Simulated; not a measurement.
A series of calculations on C₃H₄FNS

### Relaxation

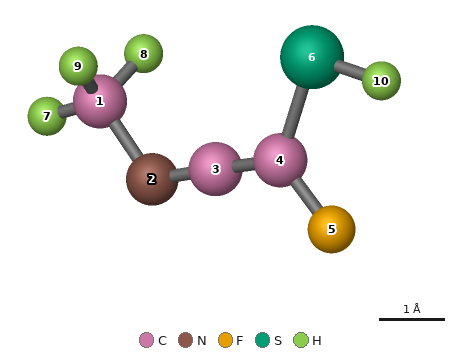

Starting structure of C3H4FNS. A ball-and-stick model, seen at a tilt.

The run was meant to prepare an end point of a later path (torsion) calculation, from a guessed geometry; whether the relaxed structure still is that end point isn't judged here.

These are results of an electronic-structure code, RHF/def2-SVP, not measurements.

The input:
```yaml
crystal:
  periodic: [false, false, false]
  atoms:
    - { symbol: C, position_ang: [-0.015, -1.5172, 1.1858] }
    - { symbol: "N", position_ang: [0.1431, -1.3708, -0.2735] }
    - { symbol: C, position_ang: [0.0861, -0.2687, -0.707] }
    - { symbol: C, position_ang: [0.1652, 0.9476, -1.1794] }
    - { symbol: F, position_ang: [0.276, 1.135, -2.5151] }
    - { symbol: S, position_ang: [-0.1779, 2.3026, -0.1455] }
    - { symbol: H, position_ang: [0.0072, -2.5243, 1.4693] }
    - { symbol: H, position_ang: [-1.0087, -1.0693, 1.4595] }
    - { symbol: H, position_ang: [0.7186, -0.9223, 1.7751] }
    - { symbol: H, position_ang: [-0.1115, 3.2362, -1.0662] }
basis:
  gaussian: { orbitals: def2-SVP }
hamiltonian:
  xc: hf
relax:
  f_tol: 0.015
  max_steps: 40
```

Run as
```bash
dft run input.yaml --threads 2 --pin off --max-ram 3072MiB --backend cpu --events-out ev --progress --plain --runs-dir out
```

Where does the relaxation end?

After 17 accepted moves (18 points after the start) the energy has fallen by 222.1 kJ/mol. The largest force component goes from 2.3 to 0.0059 eV/Å. The line search rejected the trial step at point 9 of the run, counted from 0. The atom that moves furthest after the best rigid fit is N2 (1.01 Å). By element the largest moves are N 1.01 Å, F 0.93 Å, H 0.81 Å, S 0.66 Å, C 0.45 Å. Near-neighbour distances that change, for instance: C1–H7 1.046 → 1.088 Å, C1–H8 1.124 → 1.088 Å, C1–N2 1.475 → 1.449 Å, S6–H10 1.313 → 1.338 Å. Bond angles that change, for instance: C1–N2–C3 116.7° → 124.7°, H8–C1–H9 103.9° → 109.6°, N2–C3–C4 173.8° → 177.4°. Among other motions, groups turn about C4–S6 by about 80°, C1–N2 by about 60°. Cost: 24 s on 2 threads of Intel(R) Xeon(R) Platinum 8488C (Sapphire Rapids), on a shared host, peak memory 0.24 GiB.

The structure at the end:

```xyz
10

C    -0.0667   -1.5983    1.2028
N    -0.6604   -0.8844    0.0900
C    -0.1503    0.0430   -0.4767
C     0.3524    1.0757   -1.1086
F     1.1096    0.8855   -2.1908
S     0.1274    2.7227   -0.5555
H     0.0281   -2.6468    0.9264
H    -0.7456   -1.5369    2.0515
H     0.9107   -1.2047    1.4866
H    -0.8221    3.0930   -1.4228
```

After the run, drawn alike:

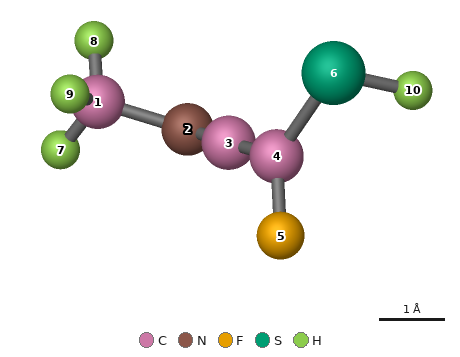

Limits of the set-up: Hartree-Fock leaves out electron correlation.

### Relaxation

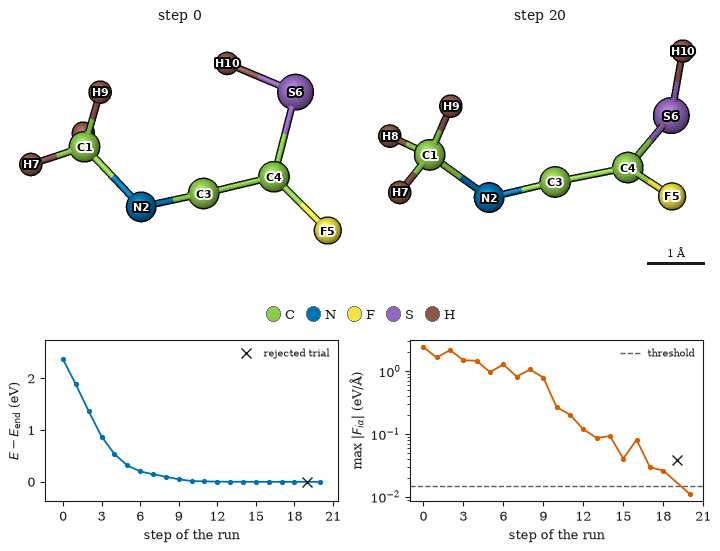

First and last geometry of a relaxation of C3H4FNS, with the history of the run. The picture is a ball-and-stick view, seen at a tilt.

The run was meant to prepare an end point of a later path (torsion) calculation, from a guessed geometry; whether the relaxed structure still is that end point isn't judged here.

These are results of RHF/def2-SVP, not measurements. (no spin polarisation; force threshold 0.015 eV/Å; at most 40 steps)

Question: Did the run converge, and what did it change?

Answer: It converged. The energy falls by 2.370 eV in 19 accepted moves (20 points after the start). Largest force component: 2.4 eV/Å at the start, 0.011 eV/Å at the end. The line search rejected the trial step at point 19 of the run, counted from 0. H10 moves most after the best rigid fit: 1.70 Å. By element the largest moves are H 1.70 Å, F 0.97 Å, N 0.82 Å, S 0.77 Å, C 0.45 Å. Among the contacts that change: C1–H7 1.046 → 1.088 Å, C1–H8 1.124 → 1.088 Å, C1–N2 1.475 → 1.449 Å, S6–H10 1.313 → 1.338 Å. Among the angles between lasting bonds that change: C1–N2–C3 116.7° → 124.7°, H8–C1–H9 103.9° → 109.6°, N2–C3–C4 173.8° → 176.6°. Among other motions, groups turn about C4–S6 by about 105°, C1–N2 by about 60°.

Limits of the set-up: Hartree-Fock leaves out electron correlation.

### Path

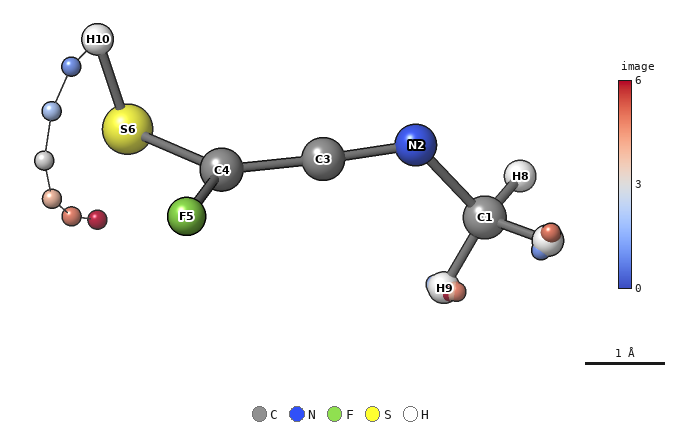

A search for the minimum-energy path of C$_{3}$H$_{4}$FNS by the nudged elastic band. Images are numbered from 0 (start) to 6 (end). The start is drawn whole; smaller spheres mark the moving atoms (H) in the later images, joined by lines and coloured by the number of the image. The picture is a ball-and-stick view, seen from a free direction.

These are results of an electronic-structure code, RHF/def2-SVP, not measurements. Settings: 5 movable images; climbing image; force threshold 0.05 eV/Å; iteration limit 60; starting path by image-dependent pair potential.

**What moves, how far, and at what cost in energy?**

The motion is a rotation about the C–S bond by about 155°. No bond forms or breaks between the ends. Among the angles between lasting bonds that change up to the highest image: C–S–H 98.4° → 94.6°, F–C–S 117.6° → 114.8°. The highest point, image 3, lies 24.3 kJ/mol above the start and 23.4 kJ/mol above the end; the end is at +0.9 kJ/mol relative to the start. The band converged in 10 iterations, with a climbing image at the top. At the top, the vibrational analysis gives one imaginary mode (352i cm⁻¹), as a transition state must have.

Limits of the set-up: Hartree-Fock leaves out electron correlation.

The run took 54 s on 2 threads of Intel(R) Xeon(R) Platinum 8488C (Sapphire Rapids), on a shared host, peak memory 0.24 GiB.
